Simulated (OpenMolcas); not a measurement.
Run report: KI, single-point calculation (part 1 of 2)

The run: single-point calculation of KI (Potassium Iodide), SMILES [K][I]. Method and program: CASPT2/ANO-R2, sfX2C (OpenMolcas 26.06).

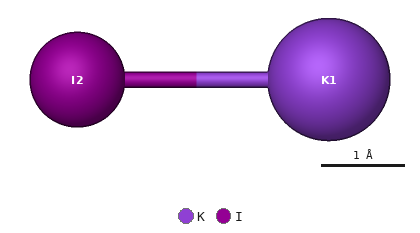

Fig. 1: The structure (ball-and-stick view, seen on its broad side; atoms are numbered from 1 in the order of the input). Sticks mark near contacts.

**Input file**
```
&GATEWAY
 COORD
 2
 bohr
 K      0.00000000     0.00000000     0.00000000
 I      0.00000000     0.00000000     5.75959043
 BASIS=ANO-R2
 GROUP=NoSym
 RICD

&SEWARD

&RASSCF
 FILEORB=$CurrDir/step2.RasOrb
 SPIN=1
 NACTEL=2 0 0
 INACTIVE=35
 RAS2=2
 ORBLISTING=Nothing
 ORBAPPEAR=Compact

&CASPT2
 IMAGINARY=0.2
 FROZEN=22
```

Command:
```bash
export MOLCAS_MEM=1860
pymolcas step5.inp > step5.log
```

**Log**
```
--- Start Module: gateway ---

                                              &GATEWAY

                       available to each process: 1.9 GB of memory, 1 thread

++    Symmetry information:
      ---------------------

                    Character Table for C1

                             E
                    a        1  x, y, xy, Rz, z, xz, Ry, yz, Rx, I
--

++    Basis set information:
      ----------------------

      Basis set label: K.ANO-R...5S4P2D1F.

      Electronic valence basis set:
      ------------------
      Associated Effective Charge  19.000000 au
      Associated Actual Charge     19.000000 au
      Nuclear Model: Finite nucleus - Gaussian distribution
        Gaussian exponent, Xi/bohr**(-2):  3.62281E+08

      Shell  nPrim  nBasis  Cartesian Spherical Contaminant
         s      19       5        X
         p      12       4        X
         d       6       2                 X
         f       4       1                 X

      Basis set label: I.ANO-R...7S6P4D2F1G.

      Electronic valence basis set:
      ------------------
      Associated Effective Charge  53.000000 au
      Associated Actual Charge     53.000000 au
      Nuclear Model: Finite nucleus - Gaussian distribution
        Gaussian exponent, Xi/bohr**(-2):  1.84442E+08

      Shell  nPrim  nBasis  Cartesian Spherical Contaminant
         s      23       7        X
         p      18       6        X
         d      12       4                 X
         f       6       2                 X
         g       5       1                 X
--

++    Molecular structure info:
      -------------------------

                    ************************************************
                    **** Cartesian Coordinates / bohr, angstrom ****
                    ************************************************

     Center  Label                x              y              z                     x              y              z
        1      K1               0.000000       0.000000       0.000000              0.000000       0.000000       0.000000
        2      I2               0.000000       0.000000       5.759590              0.000000       0.000000       3.047844
--

            Nuclear Potential Energy            174.83882096 au

--- Stop Module: gateway /rc=_RC_ALL_IS_WELL_ ---
--- Module gateway spent 11 seconds ---

--- Start Module: seward ---

                                              &SEWARD

                       available to each process: 1.9 GB of memory, 1 thread

               SEWARD will generate:
                  Multipole Moment integrals up to order  2
                  Kinetic Energy integrals
                  Nuclear Attraction integrals (finite nuclei - Gaussian type)
                  One-Electron Hamiltonian integrals
                  Velocity integrals
                  Relativistic X2C integrals
                  Orbital angular momentum around (  0.0000   0.0000   4.4066 )
                  Velocity quadrupole around (  0.0000   0.0000   4.4066 )
                  Atomic mean-field integrals
                  RI decomposed two-electron repulsion integrals stored Cholesky style
                   - acCD auxiliary basis
                   - CD Threshold:   1.00E-04

                   Integrals are discarded if absolute value <: 1.00E-14
                   Integral cutoff threshold is set to       <: 1.00E-16

            Nuclear Potential Energy            174.83882096 au

      Basis set specifications :
      Symmetry species         a
      Basis functions          102

--- Stop Module: seward /rc=_RC_ALL_IS_WELL_ ---
--- Module seward spent 6 seconds ---

--- Start Module: rasscf ---

                                              &RASSCF

                       available to each process: 1.9 GB of memory, 1 thread

      Header of the ONEINT file:
      --------------------------

      OrdInt status: non-squared

      Cartesian coordinates in angstrom:
      -----------------------------------------------------
      No.  Label        X            Y            Z
      -----------------------------------------------------
       1   K1         0.00000000   0.00000000   0.00000000
       2   I2         0.00000000   0.00000000   3.04784400
      -----------------------------------------------------
      Nuclear repulsion energy =  174.83882096

++    Wave function specifications:
      -----------------------------

      Number of closed shell electrons          70
      Number of electrons in active shells       2
      Max number of holes in RAS1 space          0
      Max nr of electrons in RAS3 space          0
      Number of inactive orbitals               35
      Number of active orbitals                  2
      Number of secondary orbitals              65
      Spin quantum number                      0.0
      State symmetry                             1
--

++    Orbital specifications:
      -----------------------

      Symmetry species                           1
                                                 a
      Frozen orbitals                            0
      Inactive orbitals                         35
      Active orbitals                            2
      RAS1 orbitals                              0
      RAS2 orbitals                              2
      RAS3 orbitals                              0
      Secondary orbitals                        65
      Deleted orbitals                           0
      Number of basis functions                102
--

++    CI expansion specifications:
      ----------------------------

      Number of CSFs                             3
      Number of spin combinations                3
      Number of determinants                     4
      Number of root(s) required                 1
      Root chosen for geometry opt.              1
      CI root used                               1

      highest root included in the CI            1
      max. size of the explicit Hamiltonian      3
--

++    Optimization specifications:
      ----------------------------

      RASSCF algorithm: LK RI/DF
      Maximum number of macro iterations       200
      Maximum number of SX iterations          100
      Threshold for RASSCF energy            1.000E-08
      Threshold for max MO rotation          1.000E-01
      Threshold for max BLB element          1.000E-04
      Level shift parameter                  5.000E-01
      Make Quasi-Newton update
--

      The MO-coefficients are taken from the file:
      step2.RasOrb
      Title: RASSCF average (pseudo-natural) orbitals

      Total molecular charge    0.00

      ************************************************************************************************************************
      *                                            Wave function control section                                             *
      ************************************************************************************************************************

                                         RASSCF iterations: Energy and convergence statistics
                                         ----------------------------------------------------

          iter iter root      energy       change     param      element    value   shift minimum  type update hh:mm:ss
 Nr of preliminary CI iterations:   1
      Total energies have been shifted. Add                -7000.00 au
        1   1    4    1  -714.31212549    0.00E+00   4.43E-05   33  37 1  2.51E-06   0.21   0.00    SX    NO    0:00:00
        2   1    3    1  -714.31212549   -2.30E-10   1.73E-05   36  41 1 -1.66E-06   0.21   0.00    SX    NO    0:00:00
        3   1    3    1  -714.31212549   -7.28E-12   7.46E-06   36  42 1  1.15E-06   0.21   0.00    SX    NO    0:00:00
        4   1    3    1  -714.31212549   -1.27E-11   4.02E-06   36  42 1  7.70E-07   0.21   0.00    SX    NO    0:00:00
      Convergence after  4 iterations
        5   1    3    1  -714.31212549   -2.09E-11   4.02E-06   36  42 1  5.04E-07   0.21   0.00    SX    NO    0:00:00

      ************************************************************************************************************************
                                                      Wave function printout:
                       occupation of active orbitals, and spin coupling of open shells (u,d: Spin up or down)
      ************************************************************************************************************************

      Note: transformation to natural orbitals
      has been made, which may change the order of the CSFs.

      printout of CI-coefficients larger than  0.05 for root  1
      energy=   -7714.312125
      conf/sym  11     Coeff  Weight
             1  20   0.99807 0.99613
             3  02  -0.06217 0.00387

      Natural orbitals and occupation numbers for root  1
      sym 1:   1.992270   0.007730

      ************************************************************************************************************************
      *                                                    Final results                                                     *
      ************************************************************************************************************************

++    Final optimization conditions:
      ------------------------------

      Average CI energy                           -7714.31212549
      RASSCF energy for state  1                  -7714.31212549
      Super-CI energy                                -0.00000000
      RASSCF energy change                           -0.00000000
      Max change in MO coefficients               4.702E-06
      Max non-diagonal density matrix element     4.020E-06
      Maximum BLB matrix element                  5.044E-07
      (orbital pair  36,  42 in symmetry   1)
      Norm of electronic gradient            8.780E-07
--

      Final state energy(ies):
      ------------------------

::    RASSCF root number  1 Total energy:  -7714.31212549
      Von Neumann Entropy (Root   1) =  0.03655

      Mulliken population analysis for root number:  1
      -----------------------------------------------

++    Molecular charges:
      ------------------

      Mulliken charges per centre
      ---------------------------

                K1      I2
      Total   18.1272 53.8728

      N-E      0.8728 -0.8728

      Total electronic charge=   72.000000

      Total            charge=   -0.000000
--

      Expectation values of various properties for root number:  1
      -----------------------------------------------------------

++    Molecular properties:
      ---------------------
```

The OpenMolcas run behind this (2 atoms in its input) needed 25 s of wall time on one thread of Arm Neoverse V1. The host was shared with other jobs.
